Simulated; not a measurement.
# RbLi (SMILES [Li][Rb]): levels of theory compared

We compute a comparison of 6 runs (UHF/STO-3G, BLYP/STO-3G, PBE0/STO-3G, r2SCAN/STO-3G, wB97M-V/STO-3G, RPA@PBE/STO-3G) of RbLi. 

Program for the calculation: unnamed code.

1 further run of the same task is left out (set aside as unsound or not needed).

## (1) The system as given

The species is RbLi (2 atoms), meant as a singlet with charge 0. As SMILES, `[Li][Rb]`. The Rb2–Li1 distance was set to 6.301 Å, away from the relaxed value.

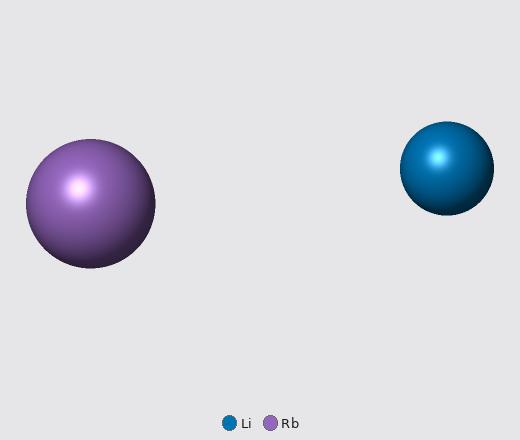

The structure, seen from a chosen angle (lithium blue, rubidium purple).

## (2) The energy at UHF/STO-3G (run 1)

The input, input.yaml:

```yaml
crystal:
  periodic: [false, false, false]
  atoms:
    - symbol: Li
      position_ang: [0.000000, 0.000000, -3.150330]
    - symbol: Rb
      position_ang: [0.000000, 0.000000, 3.150370]
basis:
  gaussian:
    orbitals: STO-3G
magnetization:
  spin_polarized: true
hamiltonian:
  xc: hf
accuracy: high
```

Run with:

```
dft run input.yaml --threads 1 --pin off --max-ram 2610MiB --events-out events.jsonl --progress --plain --runs-dir runs
```

Log:

```text
Warning: RAYON_NUM_THREADS=1 ignored (pool sized by the plan → 1); use --threads N
Functional definition: HF
  name "HF"
  exchange = exact_x
  correlation = 0
345 factors; integrals over basis functions are off by at most 4.5e-9 eV
mean field evaluation 1: about -79319.5062 eV, gradient 5.3e0 eV
mean field evaluation 2: about -79319.5217 eV, gradient 5.3e0 eV
mean field evaluation 4: about -79319.7477 eV, gradient 2.1e-1 eV
mean field evaluation 8: about -79319.7532 eV, gradient 1.0e-4 eV
mean field evaluation 16: about -79319.8153 eV, gradient 3.4e-1 eV
mean field evaluation 32: about -79319.8646 eV, gradient 1.0e-7 eV
mean field evaluation 64: about -79316.5715 eV, gradient 3.9e0 eV
mean field evaluation 96: about -79318.9240 eV, gradient 2.7e0 eV
mean field evaluation 128: about -79319.7532 eV, gradient 2.8e-4 eV
mean field -79319.86461541 eV, -2914.9512596810 hartree, gradient 2.9e-9 eV, S^2 0.441615; 4 other end points of the search recorded, 0 dependent functions left out
reference -79319.86461541 eV, -2914.9512596810 hartree; 20, 20 occupied and 7, 7 virtual orbitals, 345 factors
Total energy: -79319.86461541 eV, -2914.9512596810 hartree
```

Run time: 0.48 s. Hardware: 1 thread of Arm Neoverse V2, shared host.

## (3) The energy at BLYP/STO-3G (run 2)

The input, run.yaml:

```yaml
crystal:
  periodic: [false, false, false]
  atoms:
    - symbol: Li
      position_ang: [0.000000, 0.000000, -3.150330]
    - symbol: Rb
      position_ang: [0.000000, 0.000000, 3.150370]
basis:
  gaussian:
    orbitals: STO-3G
hamiltonian:
  xc: {name: BLYP}
accuracy: high
```

Run with:

```
dft run run.yaml --threads 1 --pin off --max-ram 2610MiB --events-out events.jsonl --progress --plain --runs-dir runs
```

Log:

```text
Warning: RAYON_NUM_THREADS=1 ignored (pool sized by the plan → 1); use --threads N
Functional definition: BLYP
  name "BLYP"
  parameter beta = 0.0042
  parameter a = 0.04918
  parameter b = 0.132
  parameter c = 0.2533
  parameter d = 0.349
  exchange = b88_x(beta = beta)
  correlation = lyp_c(a = a, b = b, c = c, d = d)
345 factors; integrals over basis functions are off by at most 4.5e-9 eV
mean field evaluation 1: about -79356.1273 eV, gradient 8.2e0 eV
mean field evaluation 2: about -79345.0108 eV, gradient 1.8e1 eV
mean field evaluation 4: about -79346.0391 eV, gradient 1.3e1 eV
mean field evaluation 8: about -79356.3613 eV, gradient 4.6e0 eV
mean field evaluation 16: about -79357.3464 eV, gradient 2.2e-9 eV
mean field -79357.34644006 eV, -2916.3286913310 hartree, gradient 2.5e-8 eV, S^2 0.000000; 0 other end points of the search recorded, 0 dependent functions left out
reference -79357.34648615 eV, -2916.3286930247 hartree; 20, 20 occupied and 7, 7 virtual orbitals, 345 factors
Total energy: -79357.34648615 eV, -2916.3286930247 hartree
```

It took 1.6 s on 1 thread of Arm Neoverse V2, shared host; peak memory 0.12 GiB.

Runs 3 to 5 aren't shown in full; the table further down has their settings and results.

## (4) A single-point energy at RPA@PBE/STO-3G (run 6)

The input, in.yaml:

```yaml
crystal:
  periodic: [false, false, false]
  atoms:
    - {symbol: Li, position_ang: [0.000000, 0.000000, -3.150330]}
    - {symbol: Rb, position_ang: [0.000000, 0.000000, 3.150370]}
basis:
  gaussian:
    orbitals: STO-3G
hamiltonian:
  xc: pbe
correlation:
  method: rpa
  frozen_orbitals: {Li: 0, Rb: 14}
accuracy: high
```

Run with:

```
dft run in.yaml --threads 1 --pin off --max-ram 2610MiB --events-out events.jsonl --progress --plain --runs-dir runs
```

Log, cut to the lines that bear on the results:

```text
Warning: RAYON_NUM_THREADS=1 ignored (pool sized by the plan → 1); use --threads N
Functional definition: PBE
  name "PBE"
[...]
345 factors; integrals over basis functions are off by at most 4.5e-9 eV
[...]
mean field -79346.77446184 eV, -2915.9401782970 hartree, gradient 2.9e-8 eV, S^2 0.000000; 0 other end points of the search recorded, 0 dependent functions left out; unrestricted orbitals would lower it
[...]
14 core orbitals not correlated: weight in the atoms' cores, before any rotation towards them, 1.000 or more for the frozen orbitals, at most 0.000 for the correlated occupied ones
reference -79318.90613638 eV, -2914.9160362264 hartree; 6, 6 occupied and 7, 7 virtual orbitals, 345 factors
Total energy: -79322.14835170 eV, -2915.0351854418 hartree
```

Run time: 2.2 s. Hardware: 1 thread of Arm Neoverse V2, shared host; peak memory 0.12 GiB.

## (5) Overview of the runs

```tsv
run	level	frozen core orbitals	energy (Eh)	wall time
1	UHF/STO-3G	–	-2914.951260	0.48 s
2	BLYP/STO-3G	–	-2916.328693	1.6 s
3	PBE0/STO-3G	–	-2916.166623	2.4 s
4	r2SCAN/STO-3G	–	-2916.489434	5.7 s
5	wB97M-V/STO-3G	–	-2916.514156	42 s
6	RPA@PBE/STO-3G	14	-2915.035185	2.2 s
```

## (6) Results

| quantity | value |
| --- | --- |
| run 6: total energy | -2915.03519 Eh |
| run 6: RPA correlation energy (valence) | -119.1 mEh |

In words: Totals of different functionals can't be ranked against each other. In run 6 the log says that unrestricted orbitals would lower the reference, so the values rest on an unstable closed-shell determinant (other closed-shell runs at this shape may share the fault). In runs 1, 2, 3, 4, 5, 6 the basis is minimal, so the values are rough. In runs 1, 2, 3, 4, 5, 6 relativity is left out where basis or elements ask for it. Spin contamination of the reference: run 1 ⟨S²⟩ = 0.44. All runs together took 55 s, the longest 42 s.
